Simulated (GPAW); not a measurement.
# Run report: ZnF2, calculation of the molecule and its ions

- system: ZnF2
- method: PBE/dzp, scalar-relativistic datasets (GPAW 26.7.0)

The geometry comes from this level: GFN1-xTB.

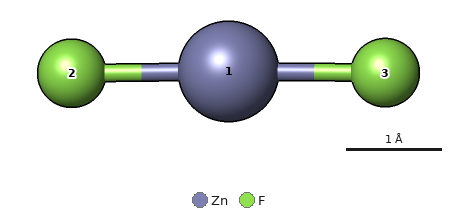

*The structure as given in the input (ball-and-stick view, seen on its broad side; atoms are numbered from 1 in the order of the input). Sticks mark near contacts.*

The input (calc.py):
```python
from ase import Atoms
from gpaw import GPAW

# Atomic positions
atoms = Atoms(['Zn', 'F', 'F'],
    positions=[[ -0.009230,  -0.005300,  -0.000580],
               [ -0.012290,  -0.018300,   1.657000],
               [  0.021520,   0.023590,  -1.656420]])
atoms.center(vacuum=4.5)

energies = {}
for name, charge, unpaired in [('neutral', 0, 0), ('oxidised', 1, 1)]:
    atoms.set_initial_magnetic_moments([unpaired / len(atoms)] * len(atoms))
    calc = GPAW(mode='lcao',
                basis='dzp',
                h=0.22,
                xc='PBE',
                charge=charge,
                occupations={'name': 'fermi-dirac', 'width': 0.0, 'fixmagmom': unpaired > 0},
                maxiter=100,
                symmetry='off',
                txt=f'{name}.txt')
    atoms.calc = calc
    energies[name] = atoms.get_potential_energy()
    print(f'{name:10} {energies[name]:12.5f} eV')

ip = energies['oxidised'] - energies['neutral']
print(f'Vertical IP             {ip:.3f} eV')
```

Launch command:
```bash
OMP_NUM_THREADS=1 python calc.py
```

Output:
```
neutral        -7.22585 eV
oxidised        5.11533 eV
Vertical IP             12.341 eV
```

Summary:

```json
{"quantity": "outcome", "value": "converged"}
{"quantity": "ionisation energy", "value": "12.34 eV"}
{"quantity": "hardware", "value": "1 thread of Arm Neoverse N1, 24 GiB of memory available, shared host"}
{"quantity": "wall time", "value": "19 s"}
{"quantity": "peak memory", "value": "0.43 GiB"}
```

On so coarse a grid the energy depends on the position of the molecule, which gives spurious forces.
